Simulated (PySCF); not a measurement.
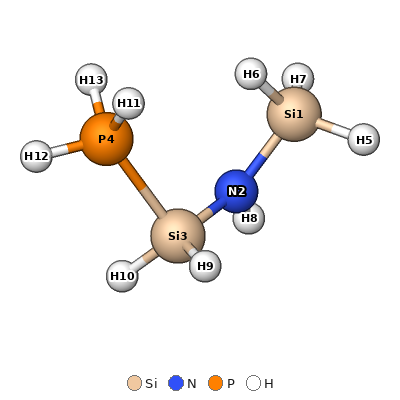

Geometry used (Si₂PNH₉⁺, SMILES [SiH3]N[SiH2][PH3+]).

Kohn-Sham orbital energies near the frontier, PBE0/def2-SVPD in PySCF, at a GFN2-xTB geometry (no frequency check), isolated molecule; empty levels in grey, levels within 0.03 eV side by side.

**Where do the frontier orbitals lie?**

HOMO at −12.02 eV, LUMO at −5.44 eV, 6.58 eV apart.

**On which atoms do HOMO and LUMO mostly sit?**

HOMO: N2 53 %, Si1 12 %, Si3 9 %. LUMO: P4 32 %, Si3 26 %, H13 8 % (Löwdin shares).

**List the levels with the atoms that carry most of them (a dash for levels above zero or within 0.03 eV of another, where shares mean little).**

| orbital | energy (eV) | Löwdin shares |
| --- | --- | --- |
| LUMO | −5.44 | P4 32 %, Si3 26 %, H13 8 % |
| HOMO | −12.02 | N2 53 %, Si1 12 %, Si3 9 % |
| HOMO−1 | −13.85 | Si1 38 %, H6 26 %, H7 20 % |
| HOMO−2 | −14.14 | Si1 33 %, H5 20 %, N2 12 % |

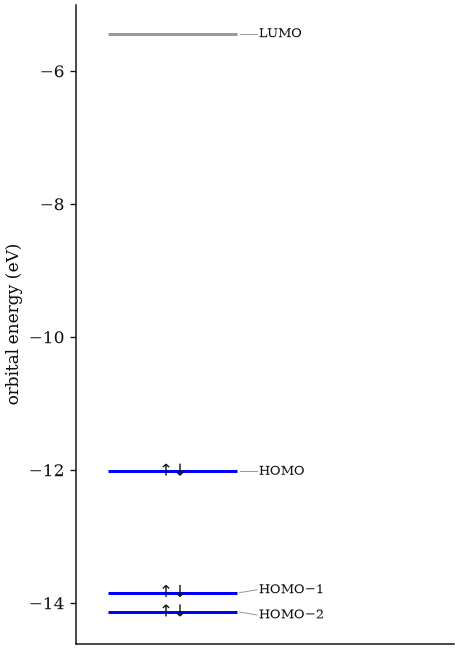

Caveats: the tight-binding geometry is rougher than a DFT one and adds to the error; one conformer of a flexible molecule.

Cost: the TDDFT PBE0/def2-SVPD run behind this (13 atoms in its input) took 6.9 s of wall time on one thread of AMD EPYC 9R45, with a peak memory of 0.71 GiB. The host was shared with other jobs.
